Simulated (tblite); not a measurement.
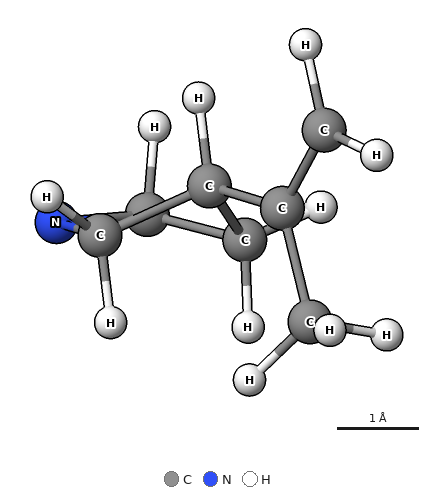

**Figure 1.** The starting structure (ball-and-stick view, seen at a tilt). Bond lengths as drawn: C–C 1.35 to 1.52 Å, C–H 1.08 to 1.13 Å and C–N 1.45 to 1.47 Å.

## Geometry relaxation, with input and output: C7H11N (charge −1) (part 1 of 4)

- system: C7H11N, charge −1, multiplicity 2
- method: GFN2-xTB geometry optimisation, gas phase (tblite 0.8.0)

It belongs to a series of runs on one base structure; here: electron added.

What the program printed:
```
step      E/eV     max force
  0    -641.07854    2.853
  1    -641.35916    1.403
  2    -641.50526    1.273
  3    -641.60676    1.206
  4    -641.74129    0.897
  5    -641.81015    0.660
  6    -641.89071    0.652
  7    -641.95278    0.691
  8    -642.00870    0.699
  9    -642.05057    0.640
 10    -642.09162    0.510
 11    -642.13006    0.447
 12    -642.16244    0.409
 13    -642.18254    0.330
 14    -642.19632    0.329
 15    -642.20758    0.324
 16    -642.21874    0.536
 17    -642.22931    0.253
 18    -642.24143    0.202
 19    -642.24719    0.203
 20    -642.25684    0.197
 21    -642.26146    0.161
 22    -642.26491    0.129
 23    -642.26769    0.115
 24    -642.27123    0.162
 25    -642.27511    0.184
 26    -642.27939    0.221
 27    -642.28437    0.227
 28    -642.29070    0.212
 29    -642.29793    0.259
 30    -642.30461    0.186
 31    -642.30952    0.157
 32    -642.31258    0.117
 33    -642.31519    0.149
 34    -642.31781    0.127
 35    -642.31961    0.124
 36    -642.32064    0.089
 37    -642.32137    0.072
 38    -642.32216    0.086
 39    -642.32313    0.103
 40    -642.32422    0.097
 41    -642.32526    0.072
 42    -642.32609    0.080
 43    -642.32700    0.079
 44    -642.32772    0.082
 45    -642.32823    0.051
 46    -642.32858    0.052
 47    -642.32889    0.044
 48    -642.32914    0.038
 49    -642.32934    0.043
 50    -642.32955    0.045
 51    -642.32981    0.040
 52    -642.33009    0.039
 53    -642.33031    0.033
 54    -642.33048    0.036
 55    -642.33068    0.038
 56    -642.33095    0.048
 57    -642.33129    0.045
 58    -642.33164    0.046
 59    -642.33198    0.045
 60    -642.33242    0.058
 61    -642.33299    0.080
 62    -642.33357    0.067
 63    -642.33398    0.043
 64    -642.33424    0.049
 65    -642.33450    0.044
 66    -642.33486    0.061
 67    -642.33524    0.054
 68    -642.33550    0.038
 69    -642.33566    0.042
 70    -642.33582    0.033
 71    -642.33603    0.031
 72    -642.33616    0.024
 73    -642.33628    0.022
 74    -642.33636    0.021
 75    -642.33650    0.026
 76    -642.33669    0.032
 77    -642.33692    0.029
 78    -642.33711    0.029
 79    -642.33729    0.028
 80    -642.33747    0.026
 81    -642.33763    0.023
 82    -642.33773    0.021
 83    -642.33779    0.018
 84    -642.33784    0.016
 85    -642.33790    0.017
 86    -642.33796    0.019
 87    -642.33801    0.021
 88    -642.33805    0.018
 89    -642.33808    0.016
 90    -642.33811    0.012
 91    -642.33816    0.014
 92    -642.33819    0.016
 93    -642.33823    0.014
 94    -642.33827    0.013
 95    -642.33831    0.012
 96    -642.33834    0.015
 97    -642.33837    0.012
 98    -642.33840    0.012
 99    -642.33844    0.013
100    -642.33848    0.015
101    -642.33852    0.018
102    -642.33854    0.012
103    -642.33855    0.008
```

Trajectory as extended XYZ (Å, eV, eV/Å), 43 of the 104 frames kept, from step=0 to step=103:
```
19
Properties=species:S:1:pos:R:3:forces:R:3 step=0 energy=-641.07854
C     2.3153   -0.0183    0.4071   -0.5520   0.0810   0.3480
C     1.0942   -0.0906   -0.1700    0.5440  -0.4720   1.1240
C     1.0116   -0.3580   -1.6308    0.1570   1.2300  -0.6700
C    -0.1625    0.0679    0.5865    1.5280   0.3190  -0.2460
C    -1.1012    1.0883   -0.0389   -0.4550   0.7190   0.2800
C    -2.3118    0.8519    0.8404    0.9300  -2.3070   1.3980
N    -2.3239   -0.5807    1.0907   -0.0050   1.7470   0.1240
C    -1.0726   -1.1244    0.5566   -1.7380   0.0910   0.1810
H     2.4283    0.1705    1.4892    0.1280  -0.1140  -0.9420
H     3.1681   -0.1468   -0.2386    0.3870   0.0480   0.3940
H     0.0685   -0.8311   -1.9436    0.5960   0.1100   0.0970
H     1.9006   -0.9067   -1.9584   -0.3630  -0.1150  -0.1250
H     1.0787    0.6693   -2.0890   -0.2360  -0.8870  -0.1650
H     0.0195    0.3335    1.6565    0.1000  -0.0730  -0.6400
H    -0.7042    2.1220    0.0027   -0.1690  -0.2990  -0.2230
H    -1.3614    0.7863   -1.0595    0.2830   0.2950  -0.0690
H    -2.0596    1.3296    1.8298   -1.2530   0.2350  -0.4610
H    -0.7241   -1.9847    1.1625   -0.2500   0.1430  -0.4300
H    -1.2733   -1.3686   -0.5007    0.3680  -0.7490   0.0240
19
Properties=species:S:1:pos:R:3:forces:R:3 step=2 energy=-641.50526
C     2.3220   -0.0165    0.4181   -0.1770  -0.1160  -0.5100
C     1.1000   -0.1107   -0.1531    0.7120  -0.2390  -0.1510
C     1.0195   -0.3250   -1.6411    0.1050  -0.3580   0.2870
C    -0.1264    0.0744    0.5760   -0.5430  -0.1950  -0.1890
C    -1.1141    1.1044   -0.0288    0.0950  -0.1700   0.0920
C    -2.2743    0.7867    0.8862    0.4610   0.8850   0.1060
N    -2.3250   -0.5377    1.1027   -0.0780  -1.0870   0.6580
C    -1.1264   -1.1146    0.5612    0.0520   0.0120  -0.1370
H     2.4345    0.1673    1.4612    0.2290   0.0560   0.3020
H     3.1789   -0.1440   -0.2188    0.3990   0.0370   0.2570
H     0.0921   -0.8258   -1.9398    0.3010   0.0930   0.0310
H     1.8855   -0.9097   -1.9640   -0.1680  -0.0020  -0.1460
H     1.0702    0.6470   -2.1009   -0.0790   0.3670  -0.5190
H     0.0259    0.3316    1.6348    0.2620   0.0050  -0.1790
H    -0.7112    2.1168   -0.0051   -0.1630   0.2040  -0.0280
H    -1.3503    0.7996   -1.0596    0.1220   0.2810   0.1190
H    -2.1127    1.3430    1.8173   -1.1310   0.5400   0.1840
H    -0.7377   -1.9785    1.1458   -0.4560   0.1580  -0.2410
H    -1.2603   -1.3990   -0.4997    0.0570  -0.4710   0.0650
19
Properties=species:S:1:pos:R:3:forces:R:3 step=5 energy=-641.81015
C     2.3457   -0.0225    0.4082    0.3170  -0.0020   0.2620
C     1.1301   -0.1516   -0.1619   -0.2230   0.2180  -0.1740
C     1.0422   -0.3139   -1.6385    0.0240  -0.0310  -0.4580
C    -0.1269    0.0539    0.5451    0.2140  -0.2220   0.0380
C    -1.1080    1.1074   -0.0073    0.0610   0.0600   0.1460
C    -2.2178    0.7788    0.9468   -0.6020   0.1810   0.0400
N    -2.3248   -0.5564    1.1736    0.4110   0.4790  -0.1620
C    -1.1611   -1.1142    0.5491    0.4370  -0.1840  -0.0270
H     2.4636    0.1679    1.4580    0.0460  -0.0230   0.1440
H     3.2389   -0.1376   -0.1757    0.2540   0.0120  -0.0390
H     0.1342   -0.8172   -1.9333   -0.3600  -0.1630  -0.0510
H     1.8656   -0.9176   -1.9915    0.3920  -0.0650  -0.2590
H     1.0545    0.6520   -2.1603    0.0890  -0.0460   0.0470
H     0.0610    0.3273    1.5930    0.1320  -0.1580  -0.0090
H    -0.7354    2.1341   -0.0106   -0.0040   0.1030   0.2700
H    -1.3324    0.8418   -1.0479   -0.2220   0.0360   0.0700
H    -2.2933    1.4208    1.8274   -0.6090   0.1900  -0.1710
H    -0.7955   -1.9673    1.1129    0.0560  -0.4650   0.3770
H    -1.2505   -1.4763   -0.4945   -0.4100   0.0820  -0.0460
19
Properties=species:S:1:pos:R:3:forces:R:3 step=7 energy=-641.95278
C     2.3715   -0.0282    0.4115    0.1220  -0.0020   0.1010
C     1.1490   -0.1567   -0.1808    0.1210   0.2420  -0.1250
C     1.0560   -0.3166   -1.6676   -0.0110  -0.1070  -0.1970
C    -0.1181    0.0277    0.5312    0.5350   0.2580  -0.0550
C    -1.1017    1.1125    0.0162   -0.3250   0.2450   0.1580
C    -2.2277    0.7938    0.9775    0.0850  -0.0260  -0.2580
N    -2.2949   -0.5379    1.2041    0.1440   0.1850  -0.1570
C    -1.1456   -1.1286    0.5423   -0.1740   0.0140   0.3570
H     2.4843    0.1669    1.4720   -0.0770  -0.0970  -0.1990
H     3.2919   -0.1330   -0.1538   -0.1540   0.0320   0.0700
H     0.1318   -0.8242   -1.9342   -0.0740  -0.0540  -0.0650
H     1.8835   -0.9254   -2.0275    0.1350   0.1060  -0.1920
H     1.0532    0.6545   -2.1922    0.1160  -0.2260   0.1260
H     0.0923    0.3115    1.5700    0.0810  -0.2610   0.1140
H    -0.7486    2.1522    0.0087    0.1290  -0.1130   0.3350
H    -1.3402    0.8690   -1.0333   -0.2330   0.0050   0.2190
H    -2.4436    1.4792    1.8195   -0.2300  -0.2680  -0.5940
H    -0.8250   -1.9951    1.1226    0.1580  -0.2290   0.2400
H    -1.2778   -1.5123   -0.4937   -0.3500   0.2950   0.1200
19
Properties=species:S:1:pos:R:3:forces:R:3 step=10 energy=-642.09162
C     2.3968   -0.0344    0.4124   -0.1470   0.0000  -0.2350
C     1.1798   -0.1315   -0.2128   -0.0370  -0.0820   0.0470
C     1.0679   -0.3361   -1.7031    0.0730   0.0050   0.2200
C    -0.0774    0.0309    0.5182   -0.3030   0.0240   0.0790
C    -1.1130    1.1345    0.0461    0.3340  -0.1290  -0.0560
C    -2.2349    0.8032    0.9640    0.1050  -0.1550   0.0570
N    -2.2626   -0.5137    1.2200   -0.2470  -0.3100   0.2680
C    -1.1355   -1.1362    0.5710   -0.0350   0.1610   0.0400
H     2.4901    0.1559    1.4699   -0.0970  -0.0360  -0.0520
H     3.3216   -0.1269   -0.1343    0.0420  -0.0150  -0.0630
H     0.1240   -0.8373   -1.9439    0.2780  -0.0010  -0.0250
H     1.9131   -0.9192   -2.0799   -0.1320   0.0340  -0.0490
H     1.0665    0.6355   -2.2068    0.0010  -0.0110  -0.1390
H     0.1317    0.2688    1.5688    0.1590  -0.0480   0.0260
H    -0.7418    2.1606    0.0680    0.0960   0.0740   0.1780
H    -1.3757    0.8922   -0.9948    0.0040   0.0930   0.0120
H    -2.5876    1.4939    1.7432   -0.0970  -0.2110  -0.4540
H    -0.8307   -2.0329    1.1548    0.0290   0.3890  -0.1620
H    -1.3422   -1.4979   -0.4684   -0.0270   0.2200   0.3060
19
Properties=species:S:1:pos:R:3:forces:R:3 step=12 energy=-642.16244
C     2.4066   -0.0372    0.3993   -0.0390   0.0240  -0.0550
C     1.1917   -0.1260   -0.2277   -0.2440  -0.1990   0.0740
C     1.0825   -0.3425   -1.7097    0.0090   0.1160  -0.0320
C    -0.0656    0.0375    0.5137   -0.2900  -0.2240   0.1820
C    -1.0986    1.1417    0.0638    0.2110  -0.1970   0.0770
C    -2.2224    0.7874    0.9656   -0.1900  -0.0250   0.2230
N    -2.2631   -0.5184    1.2532   -0.0490  -0.0290   0.1280
C    -1.1432   -1.1262    0.5960    0.1760   0.0200  -0.0500
H     2.4857    0.1447    1.4567   -0.0740   0.0000   0.0710
H     3.3425   -0.1238   -0.1239    0.0580  -0.0410  -0.1830
H     0.1458   -0.8450   -1.9516    0.0770  -0.1000  -0.0210
H     1.9182   -0.9126   -2.1170    0.0160  -0.0900   0.0880
H     1.0737    0.6185   -2.2286   -0.0400   0.1600  -0.1430
H     0.1701    0.2376    1.5677    0.0860   0.1280  -0.0200
H    -0.7302    2.1689    0.1194    0.0220   0.0180   0.0880
H    -1.3949    0.9168   -0.9694    0.2220   0.1290  -0.1550
H    -2.6929    1.4859    1.6535   -0.0940  -0.0130  -0.2140
H    -0.8323   -2.0240    1.1598    0.1360   0.2180  -0.0340
H    -1.3833   -1.4743   -0.4283    0.0060   0.1060  -0.0240
19
Properties=species:S:1:pos:R:3:forces:R:3 step=15 energy=-642.20758
C     2.4122   -0.0377    0.3838   -0.0810  -0.0020   0.0150
C     1.1867   -0.1456   -0.2361    0.0790  -0.0420  -0.0440
C     1.0951   -0.3367   -1.7248   -0.0890  -0.0380  -0.0790
C    -0.0706    0.0208    0.5236    0.1990   0.0940  -0.0220
C    -1.0806    1.1359    0.0931   -0.2040   0.0900   0.0180
C    -2.2205    0.7718    0.9884   -0.1470   0.2810   0.0650
N    -2.2627   -0.5233    1.2984    0.0890   0.0050  -0.0590
C    -1.1418   -1.1166    0.6161   -0.0850  -0.1140   0.0570
H     2.4768    0.1335    1.4486   -0.0080  -0.0270  -0.0530
H     3.3630   -0.1245   -0.1301   -0.2560  -0.0140  -0.0790
H     0.1729   -0.8635   -1.9628   -0.0810  -0.0510  -0.0950
H     1.9255   -0.9154   -2.1393    0.0480   0.0360   0.1790
H     1.0744    0.6200   -2.2655   -0.0330   0.0120   0.0660
H     0.2143    0.2243    1.5637   -0.0650   0.0960   0.0580
H    -0.7197    2.1711    0.1772    0.0060  -0.1620   0.0990
H    -1.3798    0.9582   -0.9570    0.2930   0.0690   0.0440
H    -2.8181    1.4874    1.5506    0.0840  -0.1170  -0.1730
H    -0.8171   -2.0024    1.1645    0.2050  -0.1570   0.1020
H    -1.4200   -1.4481   -0.4000    0.0460   0.0420  -0.0970
19
Properties=species:S:1:pos:R:3:forces:R:3 step=17 energy=-642.22931
C     2.4049   -0.0365    0.3791   -0.0890  -0.0320  -0.0270
C     1.1793   -0.1563   -0.2379    0.0680   0.0820  -0.0520
C     1.0914   -0.3353   -1.7317   -0.0630  -0.1020   0.0530
C    -0.0702    0.0171    0.5327    0.1190   0.2000  -0.1000
C    -1.0829    1.1334    0.1028   -0.0070   0.0810  -0.0230
C    -2.2272    0.7706    0.9886    0.1220  -0.0690  -0.1800
N    -2.2611   -0.5243    1.3058    0.0280  -0.0200   0.0040
C    -1.1395   -1.1178    0.6244   -0.0610  -0.0560   0.0610
H     2.4685    0.1289    1.4451    0.0320  -0.0310  -0.0850
H     3.3484   -0.1275   -0.1462   -0.2020  -0.0050  -0.0250
H     0.1755   -0.8746   -1.9725   -0.0530   0.0190  -0.1130
H     1.9310   -0.9156   -2.1284    0.0030   0.0970   0.1200
H     1.0727    0.6259   -2.2706   -0.0430  -0.1100   0.1180
H     0.2213    0.2313    1.5702   -0.0780   0.0340   0.0180
H    -0.7132    2.1607    0.2008    0.0130  -0.0190   0.1130
H    -1.3528    0.9732   -0.9567    0.1900   0.0180   0.0350
H    -2.8383    1.4823    1.5138   -0.1440   0.1120   0.0620
H    -0.7915   -1.9981    1.1723    0.0460  -0.1370  -0.0030
H    -1.4263   -1.4280   -0.3989    0.1170  -0.0600   0.0240
19
Properties=species:S:1:pos:R:3:forces:R:3 step=20 energy=-642.25684
C     2.3846   -0.0401    0.3695    0.0440  -0.0430  -0.0230
C     1.1642   -0.1558   -0.2421   -0.1270   0.0730   0.0650
C     1.0769   -0.3447   -1.7301   -0.0150  -0.0010   0.0420
C    -0.0677    0.0310    0.5394   -0.1280  -0.1020   0.1030
C    -1.0755    1.1364    0.1090    0.0670   0.0350  -0.0010
C    -2.2325    0.7626    0.9699   -0.1490   0.0420   0.0090
N    -2.2559   -0.5292    1.3137    0.0300   0.0220  -0.0150
C    -1.1330   -1.1222    0.6396    0.1180   0.0660  -0.0220
H     2.4622    0.1198    1.4316    0.0380   0.0010   0.0030
H     3.3068   -0.1338   -0.1765    0.1120  -0.0280  -0.0670
H     0.1701   -0.8866   -2.0005   -0.0010  -0.0150  -0.0140
H     1.9390   -0.9045   -2.0961    0.0090  -0.0070  -0.0260
H     1.0622    0.6186   -2.2584   -0.0540  -0.0280   0.0110
H     0.2168    0.2486    1.5784    0.0090   0.0070  -0.0100
H    -0.7025    2.1535    0.2455    0.0040   0.1490   0.0690
H    -1.2911    0.9931   -0.9607    0.0030   0.0490  -0.0580
H    -2.8675    1.4833    1.4766    0.0500  -0.1280  -0.0790
H    -0.7562   -2.0058    1.1765   -0.1190   0.0500  -0.0750
H    -1.4109   -1.4149   -0.3929    0.1080  -0.1400   0.0870
19
Properties=species:S:1:pos:R:3:forces:R:3 step=22 energy=-642.26491
C     2.3791   -0.0446    0.3638    0.0560  -0.0320  -0.0070
C     1.1537   -0.1506   -0.2396    0.0440  -0.0270   0.0280
C     1.0709   -0.3489   -1.7261   -0.0110   0.0240  -0.0100
C    -0.0733    0.0321    0.5467    0.0380   0.0080   0.0380
C    -1.0688    1.1406    0.1113   -0.1020   0.0690   0.0390
C    -2.2392    0.7595    0.9608   -0.0290   0.0150  -0.0690
N    -2.2527   -0.5305    1.3164    0.0000   0.0530  -0.0640
C    -1.1252   -1.1194    0.6444   -0.0380   0.0030  -0.0090
H     2.4631    0.1163    1.4259    0.0510   0.0030  -0.0180
H     3.2986   -0.1377   -0.1904    0.0560  -0.0240  -0.0250
H     0.1688   -0.8913   -2.0116    0.0080  -0.0440   0.0420
H     1.9416   -0.9002   -2.0866   -0.0250  -0.0170  -0.0160
H     1.0547    0.6130   -2.2532   -0.0480   0.0350  -0.0320
H     0.2159    0.2545    1.5808    0.0210   0.0020   0.0730
H    -0.6986    2.1606    0.2665   -0.0310   0.0200   0.0190
H    -1.2691    1.0037   -0.9648   -0.0090   0.0920   0.0280
H    -2.8792    1.4782    1.4598    0.0190  -0.0910  -0.0460
H    -0.7522   -2.0059    1.1729   -0.0560   0.0140   0.0380
H    -1.3980   -1.4204   -0.3846    0.0560  -0.1020  -0.0080
```

The GFN2-xTB geometry optimisation behind this (19 atoms in its input) took 0.71 s on one thread of Arm Neoverse V1, with a peak memory of 0.18 GiB. The host was shared with other jobs, which can slow a run.
